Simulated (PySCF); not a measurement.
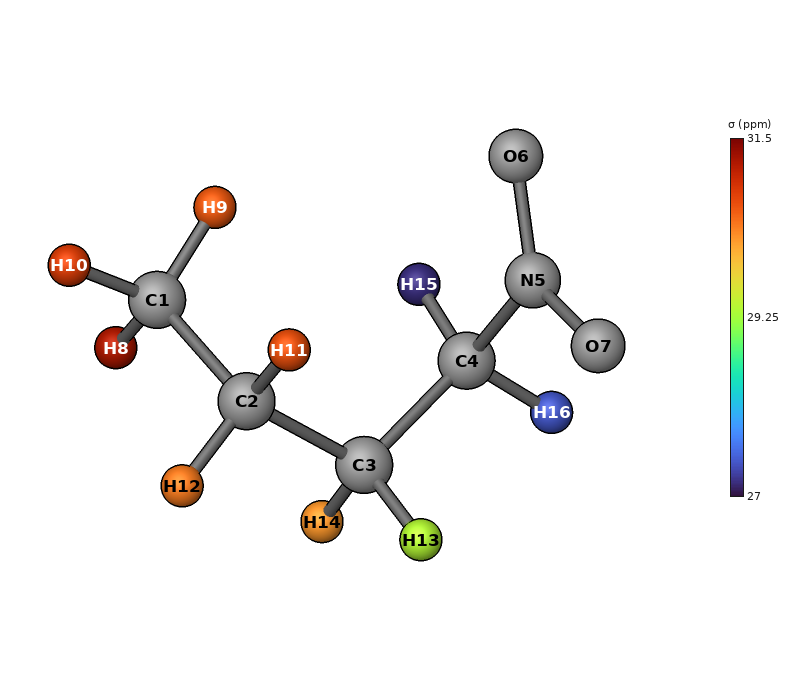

Atoms are coloured by their isotropic NMR shieldings (H only, the others grey). The geometry was computed by an optimisation with PBE0-D3(BJ)/def2-TZVP. No frequency run is at hand to confirm it as a minimum. Properties computed with GIAO WP04/pcSseg-2 NMR shielding, non-relativistic, IEF-PCM chloroform (PySCF 2.14.0).

Q: Which H atom is the most shielded (lowest chemical shift)?

A: H8 (31.17 ppm).

Q: Which H atom is the least shielded (highest chemical shift)?

A: H15 (27.19 ppm).

Q: How wide is the range of H shifts?

A: 3.98 ppm.

Give the isotropic NMR shieldings of the H atoms atom by atom.

```
atom  σ (ppm)
  H8    31.17
  H9    30.60
 H10    30.80
 H11    30.67
 H12    30.38
 H13    29.36
 H14    30.22
 H15    27.19
 H16    27.46
```

The WP04/pcSseg-2 NMR shielding run behind this (16 atoms in its input) needed 71 s of wall time on one thread of Arm Neoverse V1, with a peak memory of 1.9 GiB. The host was shared with other jobs.
